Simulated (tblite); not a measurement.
# C6H12F: the cost of one run

Computed with tblite 0.8.0 and PySCF 2.14.0, with density-fitted response routines of our own, on a single molecule in the gas phase. Atoms count from 0, in the outputs and in this text.

## Step 1: The starting structure

19 atoms, charge 0, multiplicity 2; geometry from: force field or distance geometry start.

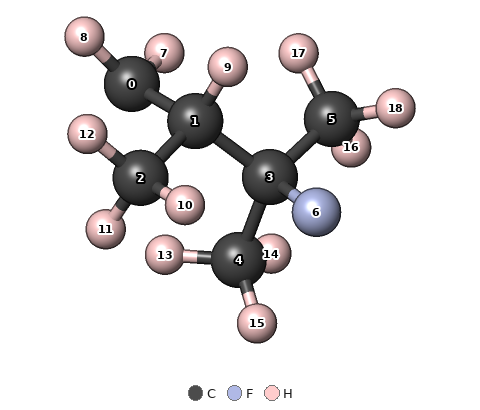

The starting geometry (carbon dark grey, fluorine light blue, hydrogen pink), atoms numbered.

## Step 2: Optimising the geometry with GFN2-xTB

What the job is given:

```
{"job": {"kind": "relax", "xc": "GFN2-xTB", "basis": "xTB"}, "charge": 0, "multiplicity": 2}
C     -1.118800     1.102300    -0.891100
C     -0.771700     0.268200     0.281700
C     -1.682400    -0.962000     0.260700
C      0.650900    -0.179500     0.354300
C      1.090300    -1.035800    -0.816500
C      1.530900     0.998300     0.589200
F      0.736900    -1.048800     1.453400
H     -0.399400     1.914300    -1.107200
H     -2.165300     1.480300    -0.772200
H     -0.994400     0.787200     1.256300
H     -1.469600    -1.587900     1.123700
H     -1.503500    -1.449200    -0.720700
H     -2.762200    -0.624800     0.290100
H      0.308900    -0.985400    -1.601700
H      1.996400    -0.501800    -1.223800
H      1.305500    -2.084400    -0.518000
H      2.436600     1.038100    -0.071500
H      0.927700     1.909400     0.431600
H      1.873500     0.970900     1.674300
```

Command:

```sh
$ OMP_NUM_THREADS=1 python probes_run.py task.json out
```

One launch serves the whole session: the jobs run in the order shown.

Q: Estimate the wall time of this first job on 1 thread of Arm Neoverse V1, shared host.

About 1.3 s.
